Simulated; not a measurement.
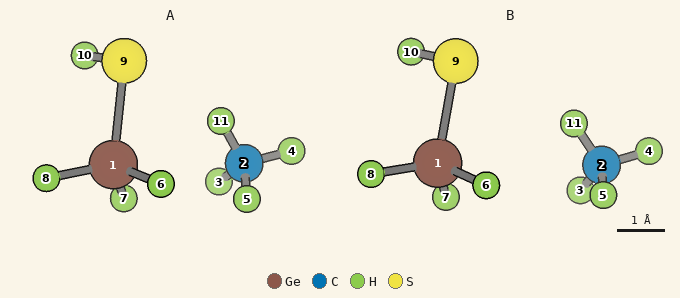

Two geometries of CH₈GeS, drawn at one scale. One is the start of a relaxation, the other its converged end. The picture is a ball-and-stick view, seen at a tilt.

Method: RKS PBE0-D4/def2-mTZVP. Set-up: no spin polarisation; force threshold 0.03 eV/Å; at most 50 steps.

Which one is relaxed?

Answer. Structure B is the relaxed one. The run was meant to prepare an end point of a later path (reaction) calculation, from a guessed geometry; whether the relaxed structure still is that end point isn't judged here. Over 9 accepted moves (10 points after the start) the energy falls by 0.174 eV. Largest force component: 0.48 eV/Å at the start, 0.021 eV/Å at the end. The line search rejected the trial step at point 3 of the run, counted from 0. The forces were under the threshold at step 5 (counted from 0), but the run went on from there. The largest move after the best rigid fit is that of H3, 0.52 Å. By element the largest moves are H 0.52 Å, C 0.41 Å, Ge 0.36 Å, S 0.21 Å. Some distances before and after: Ge1–S9 2.245 → 2.231 Å, C2–H11 1.098 → 1.090 Å, Ge1–H8 1.544 → 1.538 Å. Cost: 25 s on 2 threads of Arm Neoverse V2 (shared host), peak memory 0.22 GiB.

Limits of the set-up: the start holds two separate molecules, 2.3 Å apart at their closest, whose relative position is a soft coordinate.
